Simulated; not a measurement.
GeHF: single-point calculation

System: GeHF.
Method: HF/STO-3G, UHF.

A bond length was changed on purpose from its optimised value.

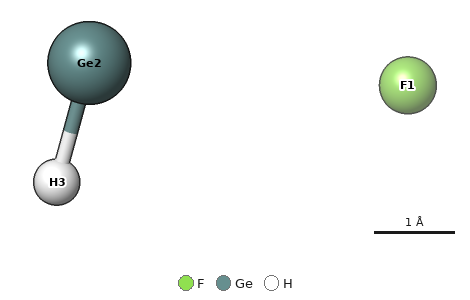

*The structure (ball-and-stick view, seen at a tilt; atoms are numbered from 1 in the order of the input). Sticks mark near contacts.*

Summary

- outcome: converged
- total energy: −2150.206222 hartree
- basis functions: 24
- ⟨S²⟩: 1.003
- SCF solution under orbital rotations: stable
- hardware: 1 thread of Arm Neoverse V1, 24 GiB of memory available, shared host
- wall time: 1.4 s
- peak memory: 0.08 GiB

Notes

⟨S²⟩ is 1.00 against 0.00 for a pure state: the solution is spin-contaminated.

The input
```yaml
crystal:
  periodic: [false, false, false]
  atoms:
    - symbol: F
      position_ang: [2.667074, 2.238684, 1.677634]
    - symbol: Ge
      position_ang: [-0.657900, 0.195200, -0.335600]
    - symbol: H
      position_ang: [-0.025200, -1.272700, -0.147400]
basis:
  gaussian: {orbitals: STO-3G}
magnetization: {spin_polarized: true, initial_magnetization: 0}
hamiltonian: {xc: hf}
accuracy: high
```

Command:
```bash
dft run in.yaml --threads 1 --pin off --max-ram 2610MiB --events-out events.jsonl --progress --plain --runs-dir runs
```

The program's output
```
Functional definition: HF
  name "HF"
  exchange = exact_x
  correlation = 0
282 factors; integrals over basis functions are off by at most 2.7e-8 eV
mean field evaluation 1: about -58498.4638 eV, gradient 5.2e0 eV
mean field evaluation 2: about -58498.4735 eV, gradient 5.2e0 eV
mean field evaluation 4: about -58498.6397 eV, gradient 3.8e0 eV
mean field evaluation 8: about -58498.7126 eV, gradient 3.0e0 eV
mean field evaluation 16: about -58502.8020 eV, gradient 1.5e-4 eV
mean field evaluation 32: about -58510.0908 eV, gradient 1.6e-7 eV
mean field evaluation 64: about -58371.9722 eV, gradient 1.3e1 eV
mean field evaluation 96: about -58510.0916 eV, gradient 2.0e-3 eV
mean field evaluation 128: about -58510.0888 eV, gradient 2.7e-3 eV
mean field evaluation 160: about -58510.0895 eV, gradient 3.7e-3 eV
mean field evaluation 192: about -58510.0902 eV, gradient 3.4e-3 eV
mean field evaluation 224: about -58510.0886 eV, gradient 1.2e-2 eV
mean field evaluation 256: about -58507.0166 eV, gradient 5.3e-1 eV
mean field evaluation 288: about -58371.6210 eV, gradient 1.4e1 eV
mean field -58510.09201617 eV, -2150.2062220295 hartree, gradient 7.5e-8 eV, S^2 1.003442; 7 other end points of the search recorded, 0 dependent functions left out
reference -58510.09201617 eV, -2150.2062220295 hartree; 21, 21 occupied and 3, 3 virtual orbitals, 282 factors
Total energy: -58510.09201617 eV, -2150.2062220295 hartree
```
